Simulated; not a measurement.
## Li2Te2Pt (built on the sites of a database entry of Rb2Te2Pt): phonon inputs changed

Aim: a phonon run on Li2Te2Pt (built on the sites of a database entry of Rb2Te2Pt) at the usual settings, then tests of other inputs against it.

Calculated with an electronic-structure code; DFT PBEsol, scalar-relativistic, plane waves, PAW.

The structure was built from a prototype and need not be the compound's stable phase.

**1. Starting point**

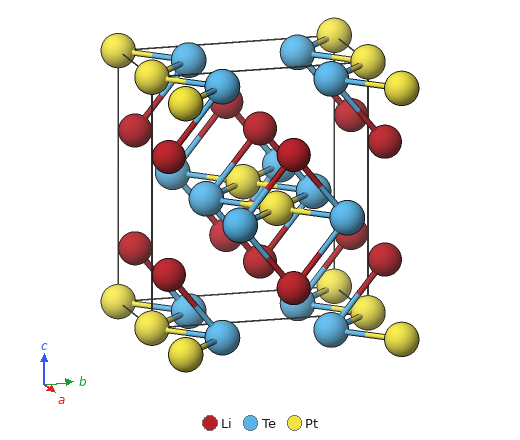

The starting structure, seen slightly off an axis (lithium red, tellurium blue, platinum yellow). 2×1×1 cells are drawn. This picture shows the conventional cell, with its axes. Some periodic images of atoms are drawn too.

**2. Modes at Γ**

The cell comes from relaxations at this level that are not shown. The zone centre is the only wavevector solved here; it holds the modes that light can see, as far as symmetry allows. No field response is asked, since the mesh shows no gap.

The input, input.yaml:

```yaml
crystal:
  lattice:
    - [-1.9016524247, 3.6578058321, 4.189318083]
    - [1.9016524247, -3.6578058321, 4.189318083]
    - [1.9016524247, 3.6578058321, -4.189318083]
  atoms:
    - { symbol: Li, position: [0.7347347715, 0.2347347715, 0.5] }
    - { symbol: Li, position: [0.2652652285, 0.7652652285, 0.5] }
    - { symbol: Te, position: [0.2479880892, 0.5, 0.7479880892] }
    - { symbol: Te, position: [0.7520119108, 0.5, 0.2520119108] }
    - { symbol: Pt, position: [0.0, 0.0, 0.0] }
kpoints:
  mp_grid: { grid: [12, 12, 12] }
hamiltonian:
  xc: pbesol
scf:
  occupations: { method: methfessel_paxton, width: 0.2 }
output:
  eigenvalues: true
phonons:
  method: dfpt
```

Run with:

```
$ dft run input.yaml --threads 8 --pin off --max-ram 14336MiB --backend cpu --events-out ev --progress --plain --runs-dir out
```

Numbers of over 12 decimals in the logs are rounded to 6 here.

Output:

```text
zone centre: on kpoints.mp_grid the ground state, and the responses unless they are solved on pairs of k-points, stand on 476 of the mesh's 1728 k-points, reduced under 2 symmetry operations, with k and −k counted as one. Each operation leaves every solved displacement unchanged or reverses it
Engine: dft, aarch64-unknown-linux-gnu
Pseudopotentials: kind: paw
Pseudopotential: Li, paw, valence charge 3, recommended cutoff 420 eV (normal), Li.paw
Pseudopotential: Te, paw, valence charge 16, recommended cutoff 420 eV (normal), Te.paw
Pseudopotential: Pt, paw, valence charge 18, recommended cutoff 420 eV (normal), Pt.paw
Functional definition: PBEsol
  exchange = pbesol_x
  correlation = pbesol_c
Crystal: 5 atoms, lattice volume = 116.561 Å³
Basis set: ecut = 420 eV, 2289 PW (Γ), exchange–correlation on 80×80×80 points (8 copies of the dense FFT grid, shifted against one another)
Bands: 34, of which v1, the nominal top of the filled ones, is band 28 counted from 1 (27 counted from 0)
Symmetry: 8 space group operations
k-points: 476 of 1728 (irreducible under 2 space group operations, time reversal used)
Non-local potential: Li, projectors of the file, l = 0: 3, l = 1: 2, l = 2: 1
Non-local potential: Te, projectors of the file, l = 0: 2, l = 1: 2, l = 2: 2, l = 3: 2
Non-local potential: Pt, projectors of the file, l = 0: 3, l = 1: 2, l = 2: 2, l = 3: 1
PAW form: soft (Blöchl's): semilocal exchange-correlation on the pseudo side does not see the compensation charge
PAW frozen core: Te, regenerated for the run's functional, and the local potential with it (the file was generated under x = pbe(κ = 0.804, μ = 0.219515), c = pbe(β = 0.066725))
PAW frozen core: Pt, regenerated for the run's functional, and the local potential with it (the file was generated under x = pbe(κ = 0.804, μ = 0.219515), c = pbe(β = 0.066725))
PAW one-centre angular grid: Li, 110 points (default); XC on 64 Gauss nodes
PAW one-centre angular grid: Te, 590 points (default); XC on 64 Gauss nodes
PAW one-centre angular grid: Pt, 590 points (default); XC on 64 Gauss nodes
Initial density: superposition of atomic densities (neutral atoms: chi_scale 0, normalization atom), corrected by the library's trained network
Initial wavefunctions: pseudopotential atomic-orbital guess
Functional: x = pbesol(κ = 0.804, μ = 0.123457), c = pbesol(β = 0.046)
SCF iter   1: F=—  HF=-26595.837943 eV  |F-HF|=—  |Δ(HF+E_count)|=         —  Δρ=3.21e-3  dr2=9.41e-3  ethr=1.77e-3  ⟨swp⟩=6.5  Hψ=68516  notcnv=0
preconditioner: auto → Kerker (q_TF=auto, 2.415 Å⁻¹)  [metal: Δε(μ)=0.008 eV  Ē_g=7.959 eV  σ=0.200 eV  W_gap=0.04  n_scr=32 (ndim 8)  ℏωp=16.8 eV  f_vac=0.001  D(μ)=0.49/eV (n_scr^D=0)]
SCF iter   2: F=—  HF=-26595.835835 eV  |F-HF|=—  |Δ(HF+E_count)|=   2.11e-3  S|Δr|=    0.00e0  Δρ=1.69e-3  dr2=4.59e-3  ethr=1.68e-5  ⟨swp⟩=2.1  Hψ=26002  notcnv=0
SCF iter   3: F=—  HF=-26595.834760 eV  |F-HF|=—  |Δ(HF+E_count)|=   1.08e-3  S|Δr|=    0.00e0  Δρ=4.49e-4  dr2=8.17e-4  ethr=8.20e-6  ⟨swp⟩=2.1  Hψ=26529  notcnv=0
SCF iter   4: F=—  HF=-26595.834598 eV  |F-HF|=—  |Δ(HF+E_count)|=   1.61e-4  S|Δr|=    0.00e0  Δρ=1.89e-4  dr2=1.09e-4  ethr=1.46e-6  ⟨swp⟩=2.0  Hψ=20006  notcnv=0
SCF iter   5: F=—  HF=-26595.834587 eV  |F-HF|=—  |Δ(HF+E_count)|=   1.11e-5  S|Δr|=    0.00e0  Δρ=8.57e-5  dr2=1.36e-5  ethr=1.95e-7  ⟨swp⟩=2.0  Hψ=19444  notcnv=0
SCF iter   6: F=—  HF=-26595.834585 eV  |F-HF|=—  |Δ(HF+E_count)|=   2.49e-6  S|Δr|=    0.00e0  Δρ=4.36e-5  dr2=3.31e-6  ethr=2.43e-8  ⟨swp⟩=2.0  Hψ=27984  notcnv=0
SCF iter   7: F=—  HF=-26595.834585 eV  |F-HF|=—  |Δ(HF+E_count)|=   2.12e-7  S|Δr|=    0.00e0  Δρ=1.15e-5  dr2=2.29e-7  ethr=5.91e-9  ⟨swp⟩=2.0  Hψ=20253  notcnv=0
SCF iter   8: F=—  HF=-26595.834585 eV  |F-HF|=—  |Δ(HF+E_count)|=   5.19e-8  S|Δr|=    0.00e0  Δρ=4.22e-6  dr2=2.95e-8  ethr=4.09e-10  ⟨swp⟩=3.0  Hψ=30565  notcnv=0
SCF iter   9: F=—  HF=-26595.834585 eV  |F-HF|=—  |Δ(HF+E_count)|=   3.46e-9  S|Δr|=    0.00e0  Δρ=1.15e-6  dr2=2.28e-9  ethr=5.28e-11  ⟨swp⟩=2.1  Hψ=25766  notcnv=0
SCF iter  10: F=—  HF=-26595.834585 eV  |F-HF|=—  |Δ(HF+E_count)|=  5.89e-10  S|Δr|=    0.00e0  Δρ=2.90e-7  dr2=1.75e-10  ethr=4.07e-12  ⟨swp⟩=2.0  Hψ=20616  notcnv=0
SCF iter  11: F=—  HF=-26595.834585 eV  |F-HF|=—  |Δ(HF+E_count)|=  4.37e-11  S|Δr|=    0.00e0  Δρ=1.00e-7  dr2=2.30e-11  ethr=1.00e-12  ⟨swp⟩=1.0  Hψ=15569  notcnv=0
SCF iter  12: F=-26595.834585 eV  HF=-26595.834585 eV  |F-HF|=7.28e-12  |Δ(HF+E_count)|=  7.28e-12  S|Δr|=    0.00e0  Δρ=2.66e-8  dr2=1.19e-12  ethr=1.00e-12  ⟨swp⟩=11.0  Hψ=80922  notcnv=0
SCF 1 converged in 12 iterations: F = -26595.834585 eV  dr2 = 1.19e-12
  greatest PAW one-centre occupation: 1.000 electrons in one spin orbital (limit 2), on the Pt atom at site 4 (counted from 0), in its partial waves of l = 0
DFPT response loops at Γ: preconditioner auto → Kerker (q_TF=auto, 2.415 Å⁻¹) (partly filled bands, converged f_vac=0.001); β = 1.00, the filter's whole step (`scf.mixing.beta` (0.50) is not read by the response loops under this deck's `scf.mixing.preconditioner`; to damp them name `kerker` or `kerker_dos`, under which they read `scf.mixing.beta`, and type it under 1.00, their step now; both keys bind the ground state too); Broyden in place of MSR1
SCF converged after 12 iterations
Stability not checked: this state was not tested for a lower state beside it, because cold or Methfessel-Paxton smearing, or corrected tetrahedra, fill the levels in a way that the test cannot read (fill_not_monotonic; see scf.lower_state_search)
Free energy (F): -26595.834585 eV
Harris-Foulkes:  -26595.834585 eV  (|F-HF|=7.28e-12)
Internal energy: -26595.837364 eV  (E = F + TS)
E sigma→0 (E₀):  -26595.835280 eV
Entropy (-TS):   0.002779 eV (0.556 meV/atom)
Fermi energy:    8.313188 eV
--- Per-component energies (eV) ---
  E_band       = -1062.142523
  E_kinetic    = 1046.902042
  E_local      = -6277.347086  (includes V_loc(G=0)·N_el)
  E_nonlocal   = -477.951675
  E_hartree    = 3132.116467
  E_xc         = -529.289720
  E_vxc        = -539.609866  (∫ρ·V_xc dr)
  E_paw        = -18526.933995  (= ΣΔE_a)
  E_vpaw       = -1078.368721  (= ΣTr[D̂ρ^β])
  E_aug_tail   = -0.000150  (compensation charges beyond the density's cutoff)
  E_ewald      = -4964.369859
  E_core_change = 1.036612  (= ΣΔE_core)
  E_smearing   = 0.002779  (= −TS)
  E_closure    = -0.000000  (closes the sum)
  Σ components = -26595.834585   (vs F -26595.834585, Δ=0.00e0)
--- Band table (eV; the first three rows and the last of 476) ---
  k-point 0: bands = [... 24 lower, 6.1952, 7.4996, 7.6706, 7.7967, 9.3921, 10.8083, 10.8687, 12.5833, ... 2 higher]
  k-point 1: bands = [... 24 lower, 6.5148, 7.2736, 7.4566, 7.7756, 9.4952, 10.2360, 11.2741, 12.6815, ... 2 higher]
  k-point 2: bands = [... 24 lower, 6.7066, 6.9505, 7.3697, 7.5837, 9.3199, 9.7668, 11.8718, 12.1366, ... 2 higher]
  k-point 475: bands = [... 24 lower, 5.9359, 7.2608, 8.1946, 8.6026, 11.1431, 11.2464, 11.6550, 12.1563, ... 2 higher]
--- Phonons (Γ-DFPT): 9 representative perturbations + reference, on 476 of 1728 k-points (Σ response iterations 33) ---
  k mesh reduced under 2 symmetry operations, with k and −k counted as one. Each operation leaves every solved displacement unchanged or reverses it
  ASR residual: 2.105e-5 → 0.000e0 eV/Å²; symmetrization residual: 4.730e-6 eV/Å²
  ASR residual per site (eV/Å²): 2.11e-5 2.11e-5 7.63e-6 7.63e-6 8.19e-6
  Γ frequencies (cm⁻¹): -47.40 -33.22 0.00 0.00 0.00 51.72 77.31 123.65 126.60 148.57 157.34 177.49 185.53 260.69 266.16
  non-analytic LO–TO correction: not included (Born effective charges unavailable; polar crystals: no LO–TO splitting at Γ)
```

Elapsed: 4.2 min, on 8 threads of Arm Neoverse V2, shared host; peak memory 5.7 GiB; 31 min of CPU time.

Numbers from this step:

- volume per atom: 23.31 Å³
- gap on the k-mesh: 0 eV
- sum-rule residual before enforcement: 2.11e-5 eV/Å²
- point group: mmm
- highest optical mode at the zone centre (no LO-TO term): 266.2 cm⁻¹
- lowest optical zone-centre mode: -47.4 cm⁻¹

Patterns of degenerate modes are one choice out of their space. Modes at Γ, with each element's share of the kinetic energy (negative means imaginary):

```csv
mode,frequency (cm⁻¹),symmetry,Li %,Te %,Pt %
1,-47.4,B3u,95,5,0
2,-33.2,B3g,19,81,0
3,0.0,acoustic,3,55,42
4,0.0,acoustic,3,55,42
5,0.0,acoustic,3,55,42
6,51.7,B2g,100,0,0
7,77.3,B1u,2,40,58
8,123.7,B2u,94,0,6
9,126.6,B1g,0,100,0
10,148.6,Ag,3,97,0
11,157.3,B3g,81,19,0
12,177.5,B2u,3,45,52
13,185.5,B3u,2,40,58
14,260.7,B1u,95,5,0
15,266.2,Ag,97,3,0
```

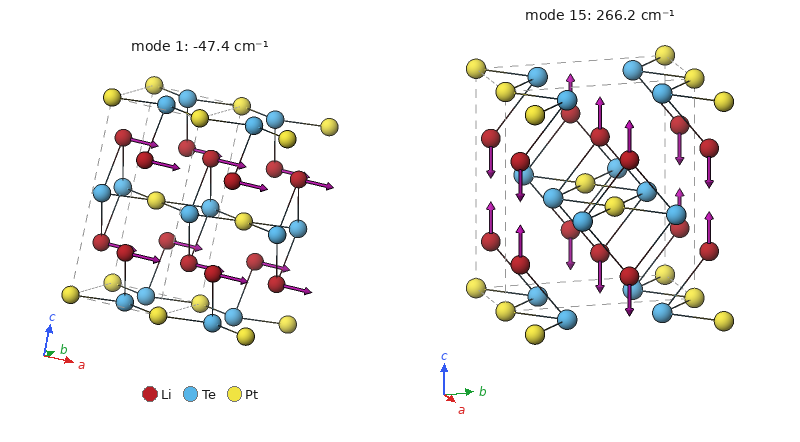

Displacement patterns of modes 1 and 15 at Γ; arrows are exaggerated. 2×1×1 conventional cells are drawn. Some periodic images of atoms are drawn too.

Before it was imposed, the acoustic sum rule was missed by 2.1e-5 eV/Å². Small misses are needed for a sound result but don't prove that mesh and cutoff are converged. The lowest optical mode is imaginary, 47.4i cm⁻¹, so the energy falls along it.

**3. Test: field response on**

The change under test: field response on. The response to a static field needs a gap. Against the base run the input also has a cap on SCF iterations.

Edit input.yaml of step 2 so:

```diff
@@ -17,2 +17,3 @@
   occupations: { method: methfessel_paxton, width: 0.2 }
+  max_iter: 90
 output:
@@ -21 +22,3 @@
   method: dfpt
+  dielectric: true
+  rigid_motions: translations
```

Output:

```text
[... 8 set-up lines as in the run before ...]
Crystal: 5 atoms, lattice volume = 116.561 Å³
Basis set: ecut = 420 eV, 2289 PW (Γ), exchange–correlation on 80×80×80 points (8 copies of the dense FFT grid, shifted against one another)
Bands: 34, of which v1, the nominal top of the filled ones, is band 28 counted from 1 (27 counted from 0)
[... 1 set-up line as in the run before ...]
k-points: 868 of 1728 (irreducible under 1 space group operation, time reversal used)
[... 12 set-up lines as in the run before ...]
SCF iter   1: F=—  HF=-26595.837946 eV  |F-HF|=—  |Δ(HF+E_count)|=         —  Δρ=3.21e-3  dr2=9.41e-3  ethr=1.77e-3  ⟨swp⟩=6.5  Hψ=125078  notcnv=0
preconditioner: auto → Kerker (q_TF=auto, 2.415 Å⁻¹)  [metal: Δε(μ)=0.008 eV  Ē_g=7.959 eV  σ=0.200 eV  W_gap=0.04  n_scr=32 (ndim 8)  ℏωp=16.8 eV  f_vac=0.001  D(μ)=0.49/eV (n_scr^D=0)]
SCF iter   2: F=—  HF=-26595.835835 eV  |F-HF|=—  |Δ(HF+E_count)|=   2.11e-3  S|Δr|=    0.00e0  Δρ=1.69e-3  dr2=4.59e-3  ethr=1.68e-5  ⟨swp⟩=2.1  Hψ=47260  notcnv=0
SCF iter   3: F=—  HF=-26595.834761 eV  |F-HF|=—  |Δ(HF+E_count)|=   1.07e-3  S|Δr|=    0.00e0  Δρ=4.49e-4  dr2=8.17e-4  ethr=8.20e-6  ⟨swp⟩=2.1  Hψ=48434  notcnv=0
SCF iter   4: F=—  HF=-26595.834599 eV  |F-HF|=—  |Δ(HF+E_count)|=   1.61e-4  S|Δr|=    0.00e0  Δρ=1.89e-4  dr2=1.09e-4  ethr=1.46e-6  ⟨swp⟩=2.0  Hψ=36472  notcnv=0
SCF iter   5: F=—  HF=-26595.834588 eV  |F-HF|=—  |Δ(HF+E_count)|=   1.13e-5  S|Δr|=    0.00e0  Δρ=8.58e-5  dr2=1.37e-5  ethr=1.95e-7  ⟨swp⟩=2.0  Hψ=35498  notcnv=0
SCF iter   6: F=—  HF=-26595.834585 eV  |F-HF|=—  |Δ(HF+E_count)|=   3.46e-6  S|Δr|=    0.00e0  Δρ=4.36e-5  dr2=3.31e-6  ethr=2.44e-8  ⟨swp⟩=2.0  Hψ=51064  notcnv=0
SCF iter   7: F=—  HF=-26595.834585 eV  |F-HF|=—  |Δ(HF+E_count)|=   4.55e-7  S|Δr|=    0.00e0  Δρ=1.15e-5  dr2=2.29e-7  ethr=5.91e-9  ⟨swp⟩=2.0  Hψ=36955  notcnv=0
SCF iter   8: F=—  HF=-26595.834585 eV  |F-HF|=—  |Δ(HF+E_count)|=   5.19e-8  S|Δr|=    0.00e0  Δρ=4.23e-6  dr2=2.96e-8  ethr=4.09e-10  ⟨swp⟩=3.0  Hψ=55784  notcnv=0
SCF iter   9: F=—  HF=-26595.834585 eV  |F-HF|=—  |Δ(HF+E_count)|=   3.46e-9  S|Δr|=    0.00e0  Δρ=1.15e-6  dr2=2.28e-9  ethr=5.29e-11  ⟨swp⟩=2.0  Hψ=47050  notcnv=0
SCF iter  10: F=—  HF=-26595.834585 eV  |F-HF|=—  |Δ(HF+E_count)|=  5.97e-10  S|Δr|=    0.00e0  Δρ=2.90e-7  dr2=1.76e-10  ethr=4.07e-12  ⟨swp⟩=2.0  Hψ=37603  notcnv=0
SCF iter  11: F=-26595.834585 eV  HF=-26595.834585 eV  |F-HF|=3.64e-12  |Δ(HF+E_count)|=  3.64e-11  S|Δr|=    0.00e0  Δρ=9.99e-8  dr2=2.24e-11  ethr=1.00e-12  ⟨swp⟩=11.0  Hψ=152707  notcnv=0
SCF 1 converged in 11 iterations: F = -26595.834585 eV  dr2 = 2.24e-11
[...]
Step failed. What follows is not a result of the run: it is the report of the last solve that finished, which converged after 11 SCF iterations.
Free energy (F): -26595.834585 eV
Harris-Foulkes:  -26595.834585 eV  (|F-HF|=3.64e-12)
Internal energy: -26595.837364 eV  (E = F + TS)
E sigma→0 (E₀):  -26595.835280 eV
Entropy (-TS):   0.002779 eV (0.556 meV/atom)
Fermi energy:    8.313188 eV
--- Per-component energies (eV) ---
  E_band       = -1062.142477
  E_kinetic    = 1046.902043
  E_local      = -6277.347049  (includes V_loc(G=0)·N_el)
  E_nonlocal   = -477.951677
  E_hartree    = 3132.116427
  E_xc         = -529.289719
  E_vxc        = -539.609864  (∫ρ·V_xc dr)
  E_paw        = -18526.933992  (= ΣΔE_a)
  E_vpaw       = -1078.368718  (= ΣTr[D̂ρ^β])
  E_aug_tail   = -0.000150  (compensation charges beyond the density's cutoff)
  E_ewald      = -4964.369859
  E_core_change = 1.036612  (= ΣΔE_core)
  E_smearing   = 0.002779  (= −TS)
  E_closure    = 0.000000  (closes the sum)
  Σ components = -26595.834585   (vs F -26595.834585, Δ=0.00e0)
--- Band table (eV; the first three rows and the last of 868) ---
  k-point 0: bands = [... 24 lower, 6.1952, 7.4996, 7.6706, 7.7967, 9.3921, 10.8083, 10.8687, 12.5833, ... 2 higher]
  k-point 1: bands = [... 24 lower, 6.5148, 7.2736, 7.4566, 7.7756, 9.4952, 10.2360, 11.2741, 12.6815, ... 2 higher]
  k-point 2: bands = [... 24 lower, 6.7066, 6.9505, 7.3697, 7.5837, 9.3199, 9.7668, 11.8718, 12.1366, ... 2 higher]
  k-point 867: bands = [... 24 lower, 5.9359, 7.2608, 8.1946, 8.6026, 11.1431, 11.2464, 11.6550, 12.1563, ... 2 higher]
End of that report.
Error: Γ-DFPT ε∞ and Z* are undefined for a ground state with partly filled bands, as here, since free carriers in a crystal screen a static homogeneous field. In a gapped crystal the cause is smearing tails, as with the default Fermi–Dirac width of 0.1 eV at gaps under some 2 eV. If the crystal has a gap, set `scf.occupations.method: fixed`, or, in a phonon run without `phonons.dynamical_quadrupoles`, leave `phonons [...]
```

Wall time 26 s (8 threads); peak memory 2.3 GiB.

The run ended with an error after its SCF cycle had converged; no result of it is taken.

The fault put into the input: a field response asked of a metal.

**4. Outcome**

```
highest optical mode at the zone centre (no LO-TO term), base : 266 cm⁻¹
lowest optical zone-centre mode, base                         : -47.4 cm⁻¹
```

**Reading.** With field response on the run ended with an error: a field response asked of a metal. The base run itself has imaginary modes: it ran to its end, but the structure is not a minimum. With no gap, or one that is small against the smearing, the frequencies hang on the k mesh and the smearing, most of all near Kohn anomalies. Spin-orbit coupling is left out, which can matter for the heavy elements here. The starting cell was built on a prototype and not taken from a measurement, so the phase need not exist. These are harmonic frequencies at zero temperature: anharmonic shifts, linewidths and thermal expansion are left out.

[Logs are printed without paths, hosts, clocks, repeated set-up lines and the standing remarks that a program may print on its own settings, such as how far it seeks lower states.]

[Hosts, paths, dates, database ids (printed as entryN), source tags and the programs' standing remarks are cut or masked in the printed files.]
